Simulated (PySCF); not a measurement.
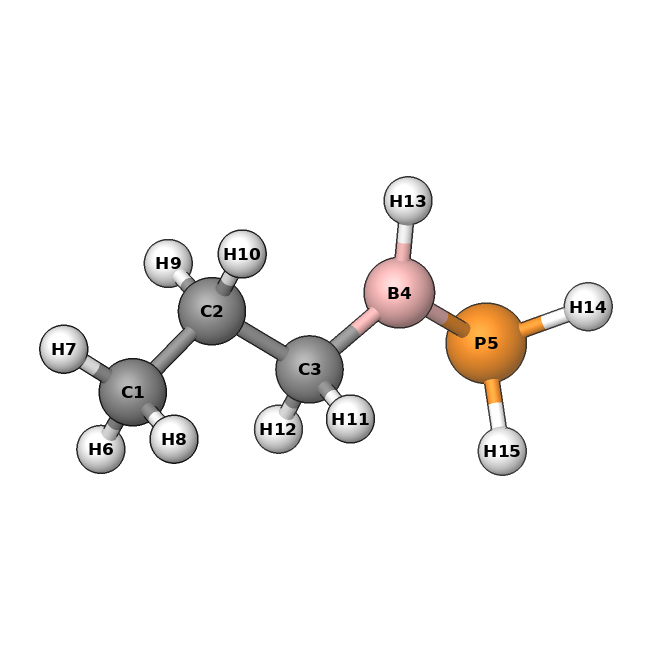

Computed geometry: GFN2-xTB optimisation. No frequency run is at hand to confirm it as a minimum. Level of theory: delta-SCF UKS SCAN, pcX-2 on the ionised atom, pcseg-1 elsewhere, spin-free X2C (PySCF 2.14.0).

Give the core-electron binding energies (to vacuum; p and d levels without spin–orbit splitting) of C1 1s, C2 1s, C3 1s, B4 1s, P5 1s, P5 2p.

| atom | level | binding energy (eV) |
| --- | --- | --- |
| C1 | 1s | 290.4 |
| C2 | 1s | 290.4 |
| C3 | 1s | 290.0 |
| B4 | 1s | 195.4 |
| P5 | 1s | 2149.6 |
| P5 | 2p | 136.4 |

The geometry is semi-empirical. Around B, P such bond lengths and angles can be off by a tenth of an ångström or more and by several degrees, and values that hang on the shape move with them.

The PySCF run behind this (15 atoms in its input) took 51 s of wall time on one thread of Arm Neoverse V1, with a peak memory of 0.53 GiB. The host was shared with other jobs, which can slow a run.
